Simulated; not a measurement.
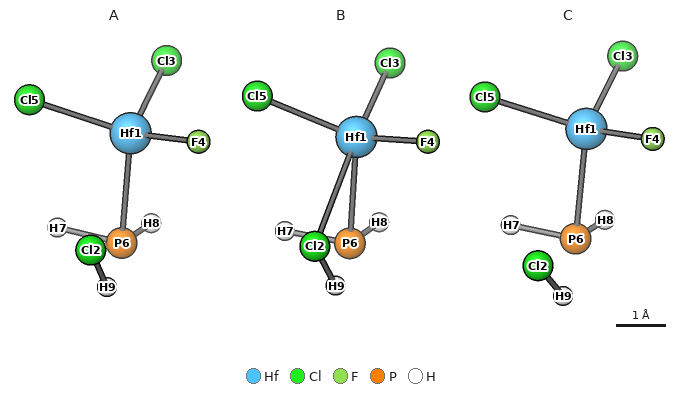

3 geometries from one relaxation of HfPH$_{3}$Cl$_{3}$F, in shuffled order. A ball-and-stick model, seen from a free direction.

The run was meant to prepare an end point of a later path (reaction) calculation, from a guessed geometry; whether the relaxed structure still is that end point isn't judged here.

Theory: RKS PBE0-D4/def2-SVP. Set-up: no spin polarisation; force threshold 0.03 eV/Å; at most 50 steps.

Question: Put them in the order of the run, from the start to the converged end.

Answer: C, A, B. They are steps 0, 2, 9, at +2.25 kcal/mol, +0.70 kcal/mol relative to the last. The energy falls by 2.25 kcal/mol in 8 accepted moves (9 points after the start). The largest force component goes from 1 to 0.023 eV/Å. The line search rejected the trial step at point 7 of the run, counted from 0. Cl2 moves most after the best rigid fit: 0.47 Å. Largest moves by element: Cl 0.47 Å, H 0.24 Å, Hf 0.24 Å, P 0.12 Å, F 0.09 Å. Near-neighbour distances that change, for instance: Hf1–Cl2 3.716 → 3.014 Å, Hf1–P6 2.578 → 2.624 Å, Cl2–H9 1.334 → 1.307 Å, Hf1–Cl5 2.338 → 2.352 Å. New bonds form, among them: Hf1–Cl2 (3.72 → 3.01 Å). Bond angles that change, for instance: Cl5–Hf1–P6 109.1° → 115.8°, Cl3–Hf1–Cl5 109.8° → 104.6°, Cl3–Hf1–P6 106.2° → 101.2°. Cost: 19 s on 4 threads of Intel(R) Xeon(R) 6975P-C (Granite Rapids) (shared host), peak memory 0.4 GiB.

Limits of the set-up: the start holds two separate molecules, 2.6 Å apart at their closest, whose relative position is a soft coordinate.
